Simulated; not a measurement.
# Single-point calculation, with input and output: Sn$_{10}$H$_{16}$O$_{4}$

The run: single-point calculation of Sn$_{10}$H$_{16}$O$_{4}$ (Sn10H16 hole sphere). Method and program: RKS PBE0-d4/def2-TZVP.

The geometry comes from this level: PBE-D4/def2-SVP.

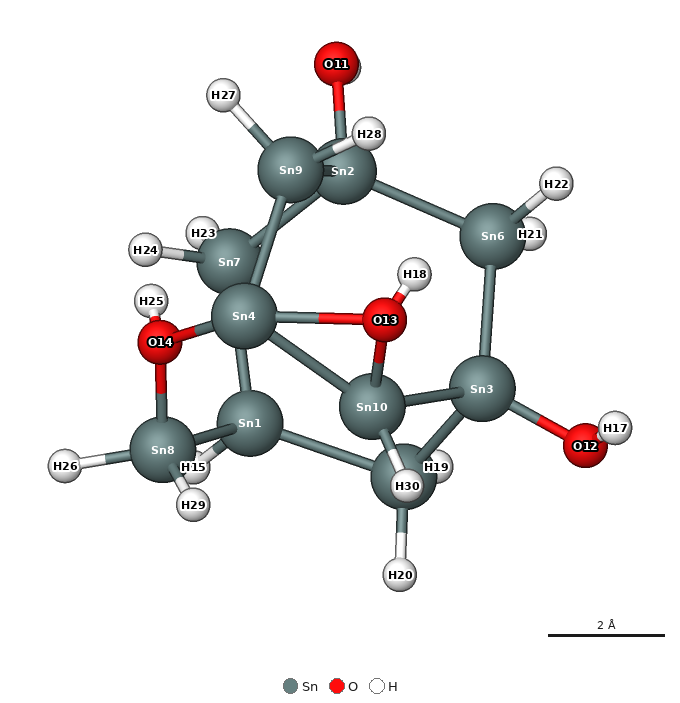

Figure 1. The structure as given in the input (ball-and-stick view, seen on its broad side; atoms are numbered from 1 in the order of the input). Sticks mark near contacts. Bond lengths as drawn: H–O 0.98 Å, H–Sn 1.73 to 1.76 Å, O–Sn 2.04 to 2.49 Å and Sn–Sn 2.83 to 2.92 Å.

### The input
```yaml
crystal:
  periodic: [false, false, false]
  atoms:
    - {symbol: Sn, position_ang: [-2.302783, 1.306300, -1.456863]}
    - {symbol: Sn, position_ang: [1.604920, -1.536558, -1.543993]}
    - {symbol: Sn, position_ang: [-1.375492, -1.639441, 1.877980]}
    - {symbol: Sn, position_ang: [2.196491, 2.304633, 1.492692]}
    - {symbol: Sn, position_ang: [-3.484868, -0.492099, 0.375329]}
    - {symbol: Sn, position_ang: [0.075743, -3.299723, 0.078777]}
    - {symbol: Sn, position_ang: [-0.047575, 0.354287, -2.875514]}
    - {symbol: Sn, position_ang: [-1.021389, 3.558214, -0.324546]}
    - {symbol: Sn, position_ang: [3.356318, 0.115523, -0.057030]}
    - {symbol: Sn, position_ang: [-0.044304, 0.797983, 2.567421]}
    - {symbol: O, position_ang: [2.611166, -2.532217, -3.016417]}
    - {symbol: O, position_ang: [-2.447610, -2.678579, 3.276036]}
    - {symbol: O, position_ang: [2.007285, 0.479385, 3.173235]}
    - {symbol: O, position_ang: [1.034174, 3.112058, -0.425325]}
    - {symbol: H, position_ang: [-3.443698, 2.050638, -2.548009]}
    - {symbol: H, position_ang: [1.977040, -2.942426, -3.637978]}
    - {symbol: H, position_ang: [-1.845370, -2.981441, 3.984303]}
    - {symbol: H, position_ang: [2.391189, -0.384567, 2.920448]}
    - {symbol: H, position_ang: [-4.400353, -1.589051, -0.612622]}
    - {symbol: H, position_ang: [-4.616858, 0.428494, 1.316948]}
    - {symbol: H, position_ang: [-0.951089, -4.399719, -0.798224]}
    - {symbol: H, position_ang: [1.178995, -4.288236, 0.993891]}
    - {symbol: H, position_ang: [-0.506028, -0.010772, -4.513603]}
    - {symbol: H, position_ang: [0.943324, 1.806677, -3.017400]}
    - {symbol: H, position_ang: [1.245093, 2.702750, -1.294846]}
    - {symbol: H, position_ang: [-1.085363, 5.015297, -1.276507]}
    - {symbol: H, position_ang: [4.594639, 0.524993, -1.216502]}
    - {symbol: H, position_ang: [4.145801, -0.980323, 1.060055]}
    - {symbol: H, position_ang: [-1.086156, 3.990979, 1.352329]}
    - {symbol: H, position_ang: [-0.703222, 1.206971, 4.145925]}
basis:
  gaussian: {orbitals: def2-TZVP, fitting: {mean_field: def2-universal-jkfit}}
hamiltonian: {xc: {name: PBE0}, dispersion: d4}
kpoints: {mp_grid: {grid: [2, 2, 2]}}
output: {forces: true}
```

Run on 2 CPU threads, shared host.

Run as:
```bash
dft run in.yaml --threads 2 --pin off --events-out ev --progress --plain --max-ram 22528MiB --backend cuda --devices 0, --max-vram 18GiB
```

### The program's output
```
Error: invalid value for `basis.gaussian`: such a run doesn't read kpoints; remove what it names
```

### Outcome

| quantity | value |
| --- | --- |
| outcome | refused by the program |

### What went wrong

This input holds a deliberate fault: key. The program refused the input: “invalid value for `basis.gaussian`: such a run doesn't read kpoints; remove what it names”

Run time: the run behind this (30 atoms in its input) lasted 0.05 s of wall time on one NVIDIA H100 GPU, with 2 threads of AMD EPYC 7R13. The machine and GPU were shared, so the time is rough. The program was a development build.
